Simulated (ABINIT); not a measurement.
# How the atoms of HfO₂ vibrate

HfO₂, trigonal, space group P3̄m1 (No. 164). Drawn are three of the zone-centre modes. The arrows give direction and relative size of each atom's displacement. Modes computed with LDA in ABINIT (a plane-wave cutoff of 980 eV and 9 × 9 × 4 k-points), at the computed lattice constants.

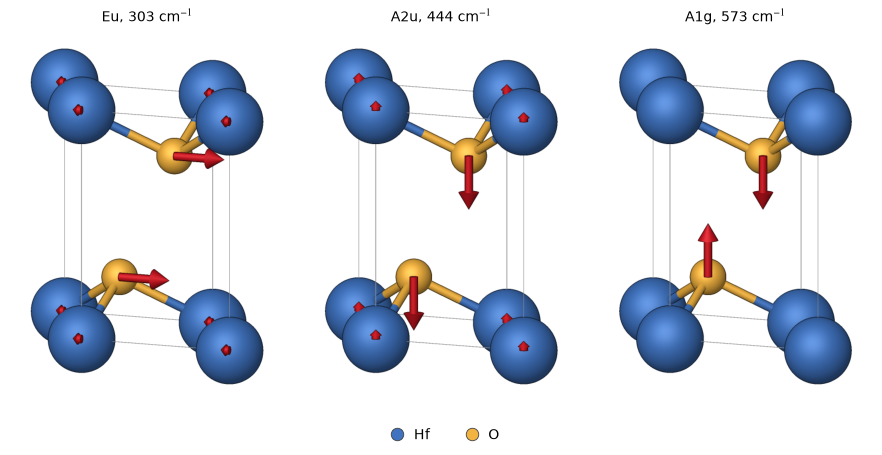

- The Eu mode at 303 cm⁻¹ is twofold, so the motion can also point elsewhere; in it O has 85 % of the kinetic energy.
- The A2u mode at 444 cm⁻¹: O has 85 % of the kinetic energy.
- The A1g mode at 573 cm⁻¹: the Hf atom stays at rest and the O atoms move.

This is a hypothetical crystal: its structure was drawn up for calculations, not measured.

Wall times in the study that this comes from, which may hold more runs than are used here (ABINIT, LDA, HfO2, 3 atoms, k-mesh 9×9×4, cutoff 36 Ha), on shared hosts:

| run | hardware | wall time |
| --- | --- | --- |
| single point | 8 MPI ranks of Arm Neoverse V1 | 11 s |
| zone-centre linear response | 8 MPI ranks of Arm Neoverse V1 | 3.5 min |
| zone-centre analysis | 1 thread of Arm Neoverse V1 | 0.51 s |

Each time is that of one step. Some steps read the files of earlier runs, which need not all be listed here.
